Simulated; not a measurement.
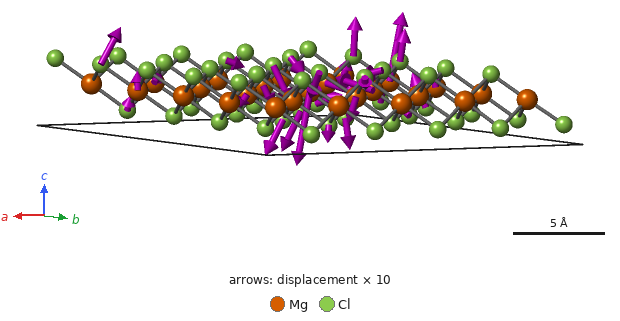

A relaxation of a slab of composition Mg$_{25}$Cl$_{48}$. The starting structure is drawn; purple arrows show the displacements, 10 times their true length.

A ball-and-stick model of the cell of the calculation, outlined in the plane, without the vacuum (origin shifted), seen from a free direction.

Level of theory: DFT, PBEsol, PAW, plane waves. (plane-wave cutoff 420 eV; k-point mesh 1 × 1 × 1; no spin polarisation; atoms relaxed in a fixed cell; force threshold 0.03 eV/Å; at most 80 steps)

What happened in the run?

The atom that moves furthest relative to the layer's centre is a Mg atom (0.42 Å at 15° to the normal (−c side)). Largest moves by element: Mg 0.42 Å, Cl 0.25 Å. The cell stays as it was. Among the contacts that change: Cl–Mg 2.477 → 2.664 Å, Cl–Mg 2.531 → 2.666 Å, Cl–Mg 2.398 → 2.498 Å, Cl–Mg 2.473 → 2.570 Å. Bond angles that change, for instance: Cl–Mg–Cl 178.1° → 166.8°, Cl–Mg–Cl 179.0° → 169.2°, Cl–Mg–Cl 178.2° → 169.1°. After 5 geometry steps the energy has fallen by 0.632 eV per cell of the calculation. Largest force component: 0.8 eV/Å at the start, 0.021 eV/Å at the end. The run took 19 s on 1 × NVIDIA H100 80GB HBM3 with 4 threads of AMD EPYC 7R13 Processor, peak memory 2.2 GiB.
